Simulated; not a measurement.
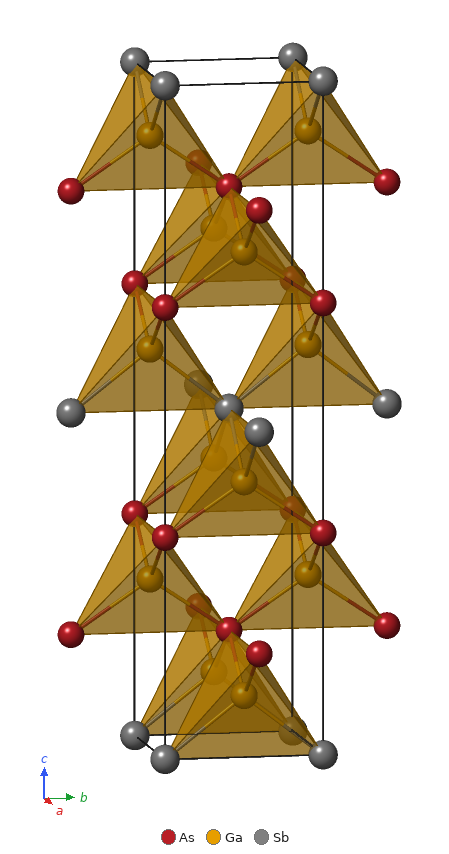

This polyhedral model is shown slightly off an axis. The conventional unit cell is outlined; an atom on or near a face, edge or corner is repeated at each equivalent position. Some neighbours outside the box are added.

Ga$_{3}$SbAs$_{2}$, space group I-4m2 (No. 119), a = 4.121 Å, b = 4.121 Å, c = 17.455 Å, α = 90.00°, β = 90.00°, γ = 90.00°. Its origin is a structure type filled with these elements by a generator (whether the compound takes this form wasn't checked). Earlier steps of the study, as a rule a relaxation of our own, may have changed the cell and positions, so they can lie some per cent off the listed ones. The program was used for an electronic-structure calculation on it.

This one geometry was computed with an electronic-structure code (DFT, plane waves, PAW) at three levels of theory: r2SCAN, HSE06 and PBE with spin-orbit coupling. It was relaxed beforehand with r2SCAN.

Question: Which level gives the highest pressure at this volume, and what does that say about its equilibrium volume?

Answer: Highest: PBE with spin-orbit coupling (2.5 GPa), which points to the largest equilibrium volume. Lowest, with the smallest volume: r2SCAN (0.0 GPa) and HSE06 (0.4 GPa). Levels within 0.5 GPa of each other can't be told apart.

Question: How does the band gap change with the level of theory?

Answer: PBE with spin-orbit coupling: a gap of 0.09 eV, indirect, though the smallest direct gap is only 8 meV larger; r2SCAN: a gap of 0.45 eV, direct; HSE06: a gap of 0.81 eV, direct.

Question: Collect the results in a table.

Answer:
| level | cutoff (eV) | k-mesh of the run's cell | gap (eV) | pressure (GPa) |
| --- | --- | --- | --- | --- |
| r2SCAN | 500 | 8×8×8 | 0.45 | 0.0 |
| HSE06 | 420 | 6×6×6 | 0.81 | 0.4 |
| PBE with spin-orbit coupling | 420 | 8×8×8 | 0.09 | 2.5 |

Gaps are taken on the k-mesh, the band path or extra points of each run.

Run times: 3 timed runs behind this (inputs of 6 atoms) took 12 s to 8.4 min of wall time each, on 4 threads of Intel Xeon 6975P-C (Granite Rapids). Of these: r2SCAN single point, 12 s; HSE06 single point, 8.4 min. Launch command: `dft run input.yaml --threads 4 --pin off --max-ram 6451MiB --backend cpu --events-out ev --progress --plain --runs-dir out`. The times give a sense of scale, and aren't a controlled comparison. The hosts were shared with other jobs. The program was a development build.
